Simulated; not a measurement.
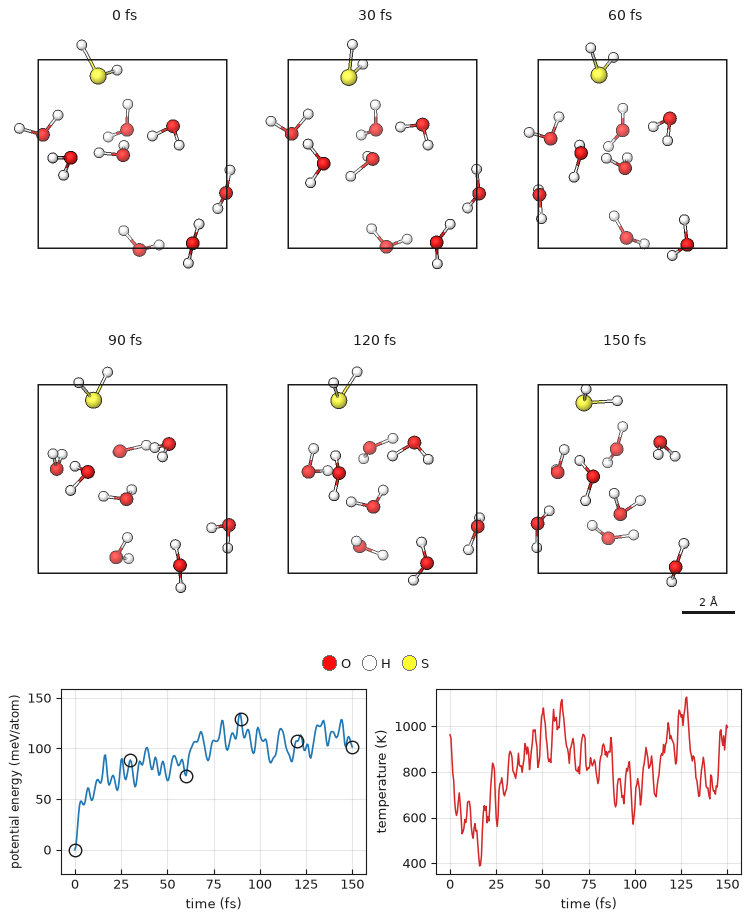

Molecular dynamics of a periodic cell with 8 H2O + 1 SH2 at 0.759 g/cm³, 150 fs long. Frames and the history of the run. The picture is a ball-and-stick view of the simulation cell, seen along the c axis. Atoms that leave the cell re-enter on the other side.

Computed with an electronic-structure code, DFT PBEsol, scalar-relativistic, plane waves, PAW. Run with plane-wave cutoff 420 eV; k-point mesh 1 × 1 × 1; Fermi-Dirac smearing 0.05 eV; Langevin thermostat (NVT); set temperature 1000 K; time step 0.5 fs; friction 0.02 per fs.

The input:
```yaml
crystal:
  lattice:
    - [7.306144, 0.0, 0.0]
    - [0.0, 7.306144, 0.0]
    - [0.0, 0.0, 7.306144]
  atoms:
    - { symbol: O, position: [0.16825259, 0.47576829, 0.8423825] }
    - { symbol: H, position: [0.13048803, 0.38310044, 0.75250793] }
    - { symbol: H, position: [0.07308797, 0.47475826, 0.93555745] }
    - { symbol: O, position: [0.4461335, 0.48932436, 0.35266832] }
    - { symbol: H, position: [0.31866358, 0.50239575, 0.39060917] }
    - { symbol: H, position: [0.45019794, 0.54078197, 0.2230422] }
    - { symbol: O, position: [0.81501561, 0.02281049, 0.82988357] }
    - { symbol: H, position: [0.84814319, 0.12408047, 0.7470919] }
    - { symbol: H, position: [0.79170869, -0.08259207, 0.7487434] }
    - { symbol: O, position: [0.0212637, 0.59746265, 0.36632464] }
    - { symbol: H, position: [0.10083185, 0.70160927, 0.40120429] }
    - { symbol: H, position: [-0.10366998, 0.63148434, 0.4170211] }
    - { symbol: O, position: [0.71049395, 0.64319204, 0.5432764] }
    - { symbol: H, position: [0.60120368, 0.59145401, 0.47345688] }
    - { symbol: H, position: [0.74292355, 0.54249317, 0.62606393] }
    - { symbol: O, position: [0.46659673, 0.62391434, 1.02555086] }
    - { symbol: H, position: [0.4707958, 0.75958121, 1.02717925] }
    - { symbol: H, position: [0.36677301, 0.58607428, 0.94273429] }
    - { symbol: O, position: [0.53274362, -0.01294909, 0.07371645] }
    - { symbol: H, position: [0.44920738, 0.08910313, 0.0539529] }
    - { symbol: H, position: [0.63717474, 0.01358446, -0.00983845] }
    - { symbol: O, position: [0.99131322, 0.28890857, 0.5460577] }
    - { symbol: H, position: [1.01201933, 0.41020589, 0.47862984] }
    - { symbol: H, position: [0.94798562, 0.20661556, 0.45074716] }
    - { symbol: S, position: [0.31367867, -0.09111133, 0.51604473] }
    - { symbol: H, position: [0.2269837, 0.07343321, 0.50502879] }
    - { symbol: H, position: [0.41386861, -0.05977256, 0.36118459] }
basis:
  ecutwfc: 420.0
kpoints:
  mp_grid: { grid: [1, 1, 1] }
hamiltonian:
  xc: pbesol
scf:
  occupations: { method: fermi_dirac, width: 0.05 }
  lower_state_search: "off"
md:
  timestep: 0.5
  n_steps: 300
  ensemble: nvt_langevin
  temperature: 1000.0
  initial_velocities: maxwell_boltzmann
  seed: 119312
  friction: 0.02
```

Command:
```bash
dft run input.yaml --threads 1 --pin off --max-ram 3072MiB --backend cpu --events-out ev --progress --plain --runs-dir out
```

Question: What happens in this trajectory?

Answer: In the second half of the run the atoms are, in the root-mean-square, this far from where they began (common drift taken out): H 1.26 Å, O 0.88 Å, S 0.51 Å. The heavy atoms stay within a fraction of a molecule's size of their starting places; so short a run doesn't tell a liquid from a solid. Over the second half the temperature averages 835 K (spread ±112 K). The potential energy in the second half lies on average 109 meV per atom above the first frame.

Limits of the set-up: the periodic images lie only 7.3 Å apart, so the values are limited by the cell's size.

The PBEsol dynamics run behind this (27 atoms in its input) took 12 min (wall time) on one thread of Intel Xeon Platinum 8488C (Sapphire Rapids), with a peak memory of 0.48 GiB. The host was shared, so the time is rough. The program was a development build.
